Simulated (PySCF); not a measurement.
# Atomic calculation for Os⁻

Os⁻, configuration 1s2 2s2 2p6 3s2 3p6 3d10 4s2 4p6 4d10 4f14 5s2 5p6 5d7 6s2, multiplicity 4. Computed at this level: unrestricted BHandHLYP, aug-cc-pVQZ-PP with ECP60, scalar-relativistic core potential (PySCF).

### Input file
```python
from pyscf import gto, scf, dft, mp, cc
import basis_set_exchange as bse
txt = bse.get_basis("aug-cc-pVQZ-PP", elements=["Os"], fmt="nwchem", header=False)
cut = txt.index("\nECP")
mol = gto.M(atom="Os 0 0 0", charge=-1, spin=3, symmetry="D2h",
            basis=gto.basis.parse(txt[:cut]),
            ecp={"Os": gto.basis.parse_ecp(txt[cut:])})
mf = dft.UKS(mol, xc="BHANDHLYP")
mf.irrep_nelec = {'Ag': (4, 3), 'B1g': (1, 1), 'B2g': (1, 0), 'B3g': (1, 0), 'B1u': (1, 1), 'B2u': (1, 1), 'B3u': (1, 1)}
mf.kernel()
```

The script is an equivalent of what the driver set up; the driver started from orbitals of its own, so the log can be shorter than this script's would be, and it computed the properties (radii, ⟨L²⟩, response) afterwards. It held the occupations shell by shell, which the script's counts by irreducible representation don't always enforce.

Launched within a batch (the task file carries these settings):
```bash
OMP_NUM_THREADS=1 python <driver script> TASK.json OUT
```

### Output (extracts)
```
damping factor = 0
level_shift factor = 0
DIIS = <class 'pyscf.scf.diis.CDIIS'>
diis_start_cycle = 1
diis_space = 10
diis_damp = 0
SCF conv_tol = 1e-09
SCF conv_tol_grad = None
number electrons alpha = 10  beta = 7
XC functionals = BHANDHLYP
    A. D. Becke.,  J. Chem. Phys. 98, 1372 (1993)
    Defined through Gaussian implementation.
cycle= 1 E= -90.6895858226315  delta_E= -0.0111  |g|= 0.0246  |ddm|= 0.49
cycle= 2 E= -90.6908823398303  delta_E= -0.0013  |g|= 0.0222  |ddm|= 0.171
cycle= 3 E= -90.6912245321118  delta_E= -0.000342  |g|= 0.00565  |ddm|= 0.06
cycle= 4 E= -90.6913989748122  delta_E= -0.000174  |g|= 0.00149  |ddm|= 0.0804
cycle= 5 E= -90.6914154259566  delta_E= -1.65e-05  |g|= 0.000214  |ddm|= 0.0327
cycle= 6 E= -90.6914155520401  delta_E= -1.26e-07  |g|= 6.56e-05  |ddm|= 0.00196
cycle= 7 E= -90.6914155573807  delta_E= -5.34e-09  |g|= 1.45e-05  |ddm|= 0.000237
cycle= 8 E= -90.6914155576931  delta_E= -3.12e-10  |g|= 2.71e-06  |ddm|= 3.81e-05
converged SCF energy = -90.6914155576931  <S^2> = 3.7818092  2S+1 = 4.0158731
```

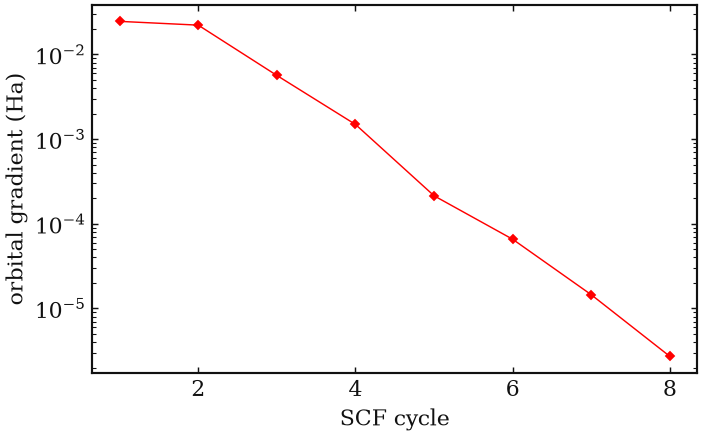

Convergence: orbital gradient against the SCF cycle. The residual falls at every step. It goes from 0.025 to 2.7×10⁻⁶ in 8 steps.

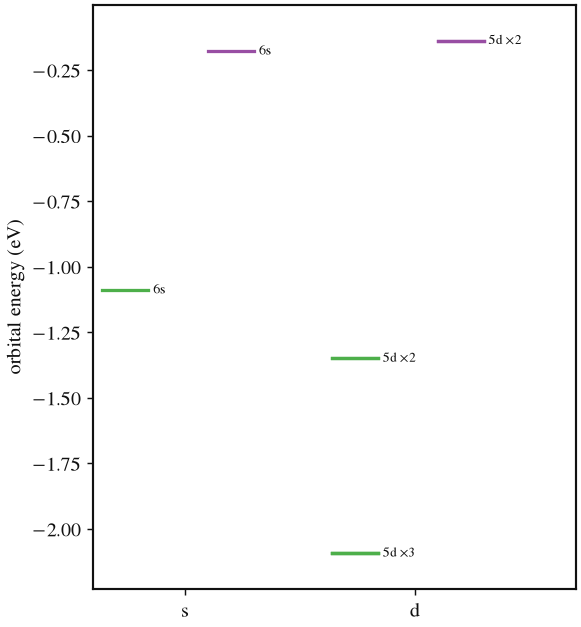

Orbital energies of the mean field, from the top down to −2.09 eV, by angular momentum, α spin at the left of each column and β at the right; ×n counts the orbitals under one label. The highest filled orbital is 5d β at −0.138 eV, the lowest empty one p α at 2.41 eV.

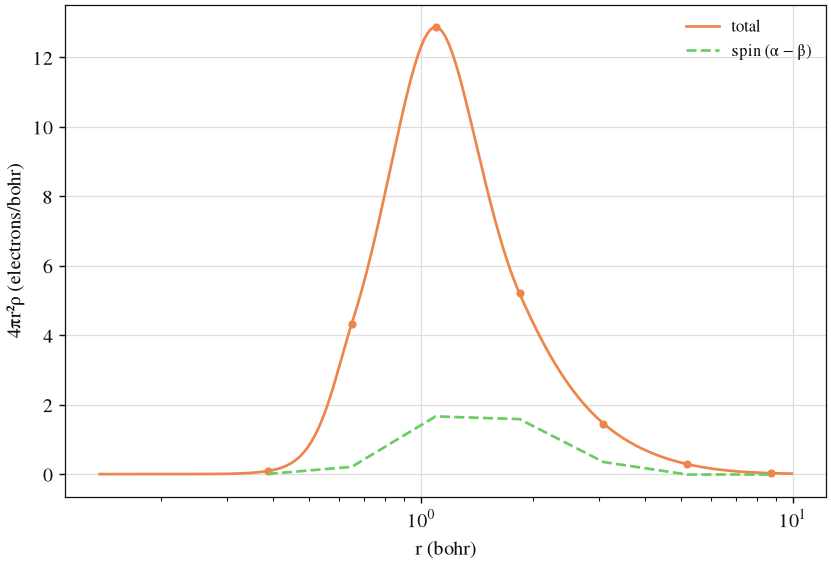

Spherically averaged radial density 4πr²ρ of the mean field (valence electrons alone, under a core potential) and its spin part; markers are the stored points, which are sparse, and the line is a monotone interpolation between them. The largest stored value is 12.9 electrons/bohr at r = 1.1 bohr. Root-mean-square radii of the shells: 5s 1.09, 5p 1.27, 5d 2.18, 6s 4.18 bohr.

### Key numbers

```
                                                quantity                      value
                                                 outcome                  converged
total energy (valence electrons, under a core potential)         −90.691416 hartree
                                                    ⟨S²⟩                      3.782
                                                    ⟨L²⟩                      12.04
                                          SCF iterations                          8
                                                hardware  1 CPU thread, shared host
                                                CPU time    7.9 s (integrals apart)
```
